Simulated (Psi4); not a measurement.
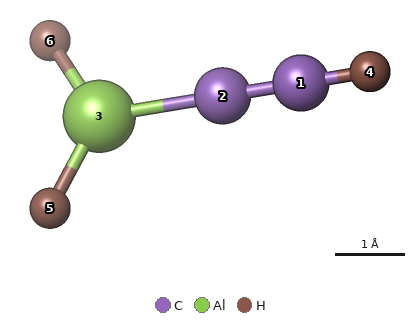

The structure as given in the input (ball-and-stick view, seen at a tilt; atoms are numbered from 1 in the order of the input). Sticks mark near contacts.

**Saddle-point search, with input and output: C₂H₃Al (part 1 of 3)**

The run: saddle-point search of C₂H₃Al, SMILES C#[C][AlH2]. Method and program: HF/def2-TZVP, RHF (Psi4 1.11).

The run did not end well.

## Input (job.dat)
```
memory 1.6 GB

molecule molecule1 {
  0 1
  C     -0.792800    -1.637600    -0.298100
  C     -0.266100    -0.564200    -0.106200
  Al     0.564800     1.124200     0.195000
  H     -1.256700    -2.583233    -0.467478
  H      1.356700     1.804700    -0.990500
  H      0.436600     1.792000     1.621000
  symmetry c1
}

set globals {
  basis def2-TZVP
  reference rhf
  opt_type ts
  full_hess_every 0
  geom_maxiter 40
  scf_type pk
}

E, wfn = opt('scf', return_wfn=True)
```

Run on 1 thread of Intel Xeon @ 2.50GHz (Skylake/Cascade Lake), 176 GiB of memory available, shared host.

Command:
```bash
psi4 -i job.dat -o job.out -n 1
```

## Output
```
Psi4 1.11 release

gradient() will perform analytic gradient computation.

   => Loading Basis Set <=

    Name: DEF2-TZVP
    Role: ORBITAL
    Keyword: BASIS

         ---------------------------------------------------------
                                   SCF
                              RHF Reference
                        1 Threads,   1525 MiB Core
         ---------------------------------------------------------

  ==> Geometry <==

    Molecular point group: c1
    Full point group: C1

    Geometry (in Angstrom), charge = 0, multiplicity = 1:

       Center              X                  Y                   Z               Mass
    ------------   -----------------  -----------------  -----------------  -----------------
         C           -0.849705306890    -1.728933057732    -0.308730451271    12.000000000000
         C           -0.323005306890    -0.655533057732    -0.116830451271    12.000000000000
         AL           0.507894693110     1.032866942268     0.184369548729    26.981538530000
         H           -1.313605306890    -2.674566057732    -0.478108451271     1.007825032230
         H            1.299794693110     1.713366942268    -1.001130451271     1.007825032230
         H            0.379694693110     1.700666942268     1.610369548729     1.007825032230

  Running in c1 symmetry.

  Rotational constants: A =      4.36348  B =      0.15968  C =      0.15404 [cm^-1]
  Rotational constants: A = 130813.89235  B =   4787.01856  C =   4618.02646 [MHz]
  Nuclear repulsion =   69.410463150332163

  Charge       = 0
  Multiplicity = 1
  Electrons    = 28
  Nalpha       = 14
  Nbeta        = 14

  ==> Algorithm <==

  SCF Algorithm Type is PK.
  DIIS enabled.
  MOM disabled.
  Fractional occupation disabled.
  Guess Type is SAD.
  Energy threshold   = 1.00e-08
  Density threshold  = 1.00e-08
  Integral threshold = 1.00e-12

  ==> Primary Basis <==

  Basis Set: DEF2-TZVP
    Blend: DEF2-TZVP
    Number of shells: 47
    Number of basis functions: 117
    Number of Cartesian functions: 132
    Spherical Harmonics?: true
    Max angular momentum: 3

  ==> Integral Setup <==

  Using in-core PK algorithm.
   Calculation information:
      Number of atoms:                   6
      Number of AO shells:              47
      Number of primitives:             85
      Number of atomic orbitals:       132
      Number of basis functions:       117

      Integral cutoff                 1.00e-12
      Number of threads:                 1

  Performing in-core PK
  Using 47658312 doubles for integral storage.
  We computed 565212 shell quartets total.
  Whereas there are 636756 unique shell quartets.

  ==> DiskJK: Disk-Based J/K Matrices <==

    J tasked:                  Yes
    K tasked:                  Yes
    wK tasked:                  No
    Memory [MiB]:             1144
    Schwarz Cutoff:          1E-12

  Minimum eigenvalue in the overlap matrix is 2.4642257958E-05.
  Reciprocal condition number of the overlap matrix is 4.0737333223E-06.
    Using symmetric orthogonalization.

  ==> Pre-Iterations <==

  SCF Guess: Superposition of Atomic Densities via on-the-fly atomic UHF (no occupation information).

   -------------------------
    Irrep   Nso     Nmo
   -------------------------
     A        117     117
   -------------------------
    Total     117     117
   -------------------------

  ==> Iterations <==

                        Total Energy        Delta E     RMS |[F,P]|

   @RHF iter SAD:  -318.12865042409123   -3.18129e+02   0.00000e+00
   @RHF iter   1:  -319.30477213626494   -1.17612e+00   3.07683e-03 ADIIS/DIIS
   @RHF iter   2:  -319.35834883236942   -5.35767e-02   1.38654e-03 ADIIS/DIIS
   @RHF iter   3:  -319.37182172000996   -1.34729e-02   3.08209e-04 ADIIS/DIIS
   @RHF iter   4:  -319.37255441410622   -7.32694e-04   1.14952e-04 ADIIS/DIIS
   @RHF iter   5:  -319.37268803513467   -1.33621e-04   1.65459e-05 DIIS
   @RHF iter   6:  -319.37269273977262   -4.70464e-06   5.46602e-06 DIIS
   @RHF iter   7:  -319.37269362765539   -8.87883e-07   2.43486e-06 DIIS
   @RHF iter   8:  -319.37269394720499   -3.19550e-07   1.06340e-06 DIIS
   @RHF iter   9:  -319.37269402264582   -7.54408e-08   2.19636e-07 DIIS
   @RHF iter  10:  -319.37269402470116   -2.05534e-09   3.50433e-08 DIIS
   @RHF iter  11:  -319.37269402473191   -3.07523e-11   4.49843e-09 DIIS
  Energy and wave function converged.

  ==> Post-Iterations <==

    Orbital Energies [Eh]
    ---------------------

    Doubly Occupied:

       1A    -58.481840     2A    -11.240108     3A    -11.209841
       4A     -4.897892     5A     -3.213521     6A     -3.211245
       7A     -3.210631     8A     -1.016747     9A     -0.737871
      10A     -0.613685    11A     -0.489939    12A     -0.444668
      13A     -0.403548    14A     -0.395331

    Virtual:

      15A      0.033988    16A      0.117872    17A      0.137217
      18A      0.141284    19A      0.167553    20A      0.168736
      21A      0.188117    22A      0.213341    23A      0.259625
      24A      0.260918    25A      0.302268    26A      0.326802
      27A      0.336457    28A      0.355305    29A      0.379864
      30A      0.416986    31A      0.439056    32A      0.455421
      33A      0.478661    34A      0.485710    35A      0.508316
      36A      0.527928    37A      0.556325    38A      0.629978
      39A      0.656813    40A      0.748787    41A      0.750242
      42A      0.779879    43A      0.809275    44A      0.872694
      45A      0.889304    46A      0.905133    47A      0.917056
      48A      0.931760    49A      0.956789    50A      0.972735
      51A      0.990820    52A      0.997272    53A      1.075351
      54A      1.085475    55A      1.157375    56A      1.206428
      57A      1.229975    58A      1.230278    59A      1.255490
      60A      1.306871    61A      1.489373    62A      1.566059
      63A      1.674544    64A      1.681384    65A      1.780100
      66A      1.787457    67A      1.899070    68A      1.927956
      69A      1.936090    70A      2.000186    71A      2.054971
      72A      2.105034    73A      2.150584    74A      2.233604
      75A      2.249898    76A      2.294380    77A      2.392064
      78A      2.484062    79A      2.491695    80A      2.539752
      81A      2.578984    82A      2.666980    83A      2.829040
      84A      2.830373    85A      2.849811    86A      2.871397
      87A      2.900765    88A      2.987507    89A      3.005590
      90A      3.098449    91A      3.142536    92A      3.180354
      93A      3.217183    94A      3.243966    95A      3.254766
      96A      3.327271    97A      3.334361    98A      3.441543
      99A      3.454080   100A      3.477856   101A      3.512898
     102A      3.772678   103A      3.944783   104A      3.959852
     105A      4.068038   106A      4.088108   107A      4.552867
     108A      4.991096   109A      5.012897   110A      5.134326
     111A      5.682149   112A      8.275959   113A      9.887776
     114A      9.980878   115A     10.274655   116A     23.233030
     117A     23.835023

    Final Occupation by Irrep:
              A
    DOCC [    14 ]
    NA   [    14 ]
    NB   [    14 ]

  @RHF Final Energy:  -319.37269402473191

   => Energetics <=

    Nuclear Repulsion Energy =             69.4104631503321627
    One-Electron Energy =                -578.4325799459757036
    Two-Electron Energy =                 189.6494227709116558
    Total Energy =                       -319.3726940247319135

Computation Completed

Properties will be evaluated at   0.000000,   0.000000,   0.000000 [a0]

Properties computed using the SCF density matrix

 Multipole Moments:

 ------------------------------------------------------------------------------------
     Multipole            Electronic (a.u.)      Nuclear  (a.u.)        Total (a.u.)
 ------------------------------------------------------------------------------------

 L = 1.  Multiply by 2.5417464519 to convert [e a0] to [Debye]
 Dipole X            :          0.0269502           -0.1280263           -0.1010761
 Dipole Y            :          0.0579173           -0.2646724           -0.2067552
 Dipole Z            :          0.0108100           -0.0480569           -0.0372469
 Magnitude           :                                                    0.2331339

 ------------------------------------------------------------------------------------

	total time  =          8 seconds =       0.13 minutes

         ------------------------------------------------------------
                                   SCF GRAD
         ------------------------------------------------------------

  ==> Geometry <==

    Molecular point group: c1
    Full point group: C1

    Geometry (in Angstrom), charge = 0, multiplicity = 1:

       Center              X                  Y                   Z               Mass
    ------------   -----------------  -----------------  -----------------  -----------------
         C           -0.849705306890    -1.728933057732    -0.308730451271    12.000000000000
         C           -0.323005306890    -0.655533057732    -0.116830451271    12.000000000000
         AL           0.507894693110     1.032866942268     0.184369548729    26.981538530000
         H           -1.313605306890    -2.674566057732    -0.478108451271     1.007825032230
         H            1.299794693110     1.713366942268    -1.001130451271     1.007825032230
         H            0.379694693110     1.700666942268     1.610369548729     1.007825032230

  Nuclear repulsion =   69.410463150332163

  ==> Basis Set <==

  Basis Set: DEF2-TZVP
    Blend: DEF2-TZVP
    Number of shells: 47
    Number of basis functions: 117
    Number of Cartesian functions: 132
    Spherical Harmonics?: true
    Max angular momentum: 3

  ==> DirectJKGrad: Integral-Direct SCF Gradients <==

    Gradient:                    1
    J tasked:                  Yes
    K tasked:                  Yes
    wK tasked:                  No
    Integrals threads:           1
    Schwarz Cutoff:          1E-12

  -Total Gradient:
     Atom            X                  Y                   Z
    ------   -----------------  -----------------  -----------------
       1       -0.012699015431    -0.025878845015    -0.004607833724
       2        0.017817819211     0.036347301808     0.006498564201
       3       -0.002350532451    -0.004809986677    -0.000881225777
       4       -0.003468524684    -0.007091584932    -0.001283747640
       5        0.001115538337     0.000721564259    -0.002044141835
       6       -0.000415284983     0.000711550555     0.002318384774

	total time  =         18 seconds =       0.30 minutes
hessian() using ref_gradient to assess stationary point.

  Based on options and gradient (rms=1.21E-02), recommend projecting translations and not projecting rotations.
hessian() will perform analytic frequency computation.

  ==> DiskJK: Disk-Based J/K Matrices <==

    J tasked:                  Yes
    K tasked:                  Yes
    wK tasked:                  No
    Memory [MiB]:             1144
    Schwarz Cutoff:          1E-12

  Minimum eigenvalue in the overlap matrix is 2.4642257959E-05.
  Reciprocal condition number of the overlap matrix is 4.0737333224E-06.
    Using symmetric orthogonalization.

  ==> Iterations <==

                        Total Energy        Delta E     RMS |[F,P]|

   @RHF iter SAD:  -318.12865042409112   -3.18129e+02   0.00000e+00
   @RHF iter   1:  -319.30477213626466   -1.17612e+00   3.07683e-03 ADIIS/DIIS
   @RHF iter   2:  -319.35834883236930   -5.35767e-02   1.38654e-03 ADIIS/DIIS
   @RHF iter   3:  -319.37182172001013   -1.34729e-02   3.08209e-04 ADIIS/DIIS
   @RHF iter   4:  -319.37255441410571   -7.32694e-04   1.14952e-04 ADIIS/DIIS
   @RHF iter   5:  -319.37268803513450   -1.33621e-04   1.65459e-05 DIIS
   @RHF iter   6:  -319.37269273977233   -4.70464e-06   5.46602e-06 DIIS
   @RHF iter   7:  -319.37269362765562   -8.87883e-07   2.43486e-06 DIIS
   @RHF iter   8:  -319.37269394720471   -3.19549e-07   1.06340e-06 DIIS
   @RHF iter   9:  -319.37269402264525   -7.54405e-08   2.19636e-07 DIIS
   @RHF iter  10:  -319.37269402470059   -2.05534e-09   3.50433e-08 DIIS
   @RHF iter  11:  -319.37269402473129   -3.06954e-11   4.49843e-09 DIIS
  Energy and wave function converged.

  ==> Post-Iterations <==

    Final Occupation by Irrep:
              A
    DOCC [    14 ]
    NA   [    14 ]
    NB   [    14 ]

  @RHF Final Energy:  -319.37269402473129

   => Energetics <=

    Nuclear Repulsion Energy =             69.4104631503321627
    One-Electron Energy =                -578.4325799459760447
    Two-Electron Energy =                 189.6494227709126221
    Total Energy =                       -319.3726940247312882

Computation Completed

Properties will be evaluated at   0.000000,   0.000000,   0.000000 [a0]

Properties computed using the SCF density matrix

 Multipole Moments:

 ------------------------------------------------------------------------------------
     Multipole            Electronic (a.u.)      Nuclear  (a.u.)        Total (a.u.)
 ------------------------------------------------------------------------------------

 L = 1.  Multiply by 2.5417464519 to convert [e a0] to [Debye]
 Dipole X            :          0.0269502           -0.1280263           -0.1010761
 Dipole Y            :          0.0579173           -0.2646724           -0.2067552
 Dipole Z            :          0.0108100           -0.0480569           -0.0372469
 Magnitude           :                                                    0.2331339

 ------------------------------------------------------------------------------------

	total time  =          6 seconds =       0.10 minutes

         ------------------------------------------------------------
                                   SCF HESS
         ------------------------------------------------------------

  ==> DirectJKGrad: Integral-Direct SCF Gradients <==

    Gradient:                    2
    J tasked:                  Yes
    K tasked:                  Yes
    wK tasked:                  No
    Integrals threads:           1
    Schwarz Cutoff:          1E-12

  ## JHess (Symmetry 0) ##
  Irrep: 1 Size: 18 x 18

                 1                   2                   3                   4                   5

    1    -9.89106436160677     6.02663013038310     1.08683539230191     7.41395033625172    -5.06625794256988
    2     6.02663013038310    -0.56521706063359     2.19704542051136    -5.06639405670299    -0.43401250490762
    3     1.08683539230191     2.19704542051136   -12.47724883975991    -0.93795665822342    -1.84661888827766
    4     7.41395033625172    -5.06639405670299    -0.93795665822342   -10.33323572329894     7.30621995810748
    5    -5.06625794256988    -0.43401250490762    -1.84661888827766     7.30621995810748     0.97613951481862
    6    -0.93791225426240    -1.84657798968730     9.64956742453561     1.36600668734283     2.65933035802172
    7     0.07929758605282    -0.02247241146343     0.00360902939053     2.88263240953061    -2.09070346452364
    8    -0.02271658476608     0.04719504570757    -0.00816163213526    -2.09050286991905    -0.34884898561428
    9     0.00353573304209    -0.00822208972743     0.06986572704644    -0.40520201787682    -0.75828347195773
   10     2.39728223420430    -0.83961207549657    -0.15194585402078    -0.00959116199846    -0.21043154742723
   11    -0.83947015531923     1.09680861294294    -0.30680394032586    -0.21051055190596    -0.33530046730674
   12    -0.15187911358446    -0.30671968949872     2.75772897878880    -0.03765777516015    -0.07675739225778
   13    -0.01735370862155    -0.07069860211221     0.01576548911775     0.03147860063869     0.04246002068258
   14    -0.06341571088885    -0.07276924116096     0.02267501821501     0.03580530614667     0.07112342223613
[... cut ...]
    Schwarz Cutoff:          1E-12

  -Total Gradient:
     Atom            X                  Y                   Z
    ------   -----------------  -----------------  -----------------
       1       -0.004681763457    -0.009520820993    -0.001634796239
       2        0.004040033734     0.008947805840     0.003068051659
       3        0.001432593365     0.002372585702    -0.001880719060
       4        0.000003716514    -0.000039363148    -0.000109647558
       5       -0.000178497972    -0.000267083217     0.000624008276
       6       -0.000616082185    -0.001493124186    -0.000066897078

	total time  =         12 seconds =       0.20 minutes

    			-----------------------------------------

    			 OPTKING 3.0: for geometry optimizations

    			        with contributions from

    			-----------------------------------------

	                            ===> Fragment 1 <==

	 Z (Atomic Numbers)          Masses                          Geom
	       6.000000            12.000000         -1.60913355 -3.26453973 -0.55806567
	       6.000000            12.000000         -0.61952132 -1.25644137 -0.21503712
	      13.000000            26.981539          0.96581483  1.95912263  0.33217866
	       1.000000             1.007825         -2.48174135 -5.03522732 -0.86053854
	       1.000000             1.007825          2.46805202  3.26614841 -1.86234824
	       1.000000             1.007825          0.69306147  3.14990440  3.03498697
```

The Psi4 run behind this (6 atoms in its input) lasted 16 min of wall time on one thread of Intel Xeon Platinum 8259CL (Skylake/Cascade Lake). The machine was shared with other jobs, which can slow a run.
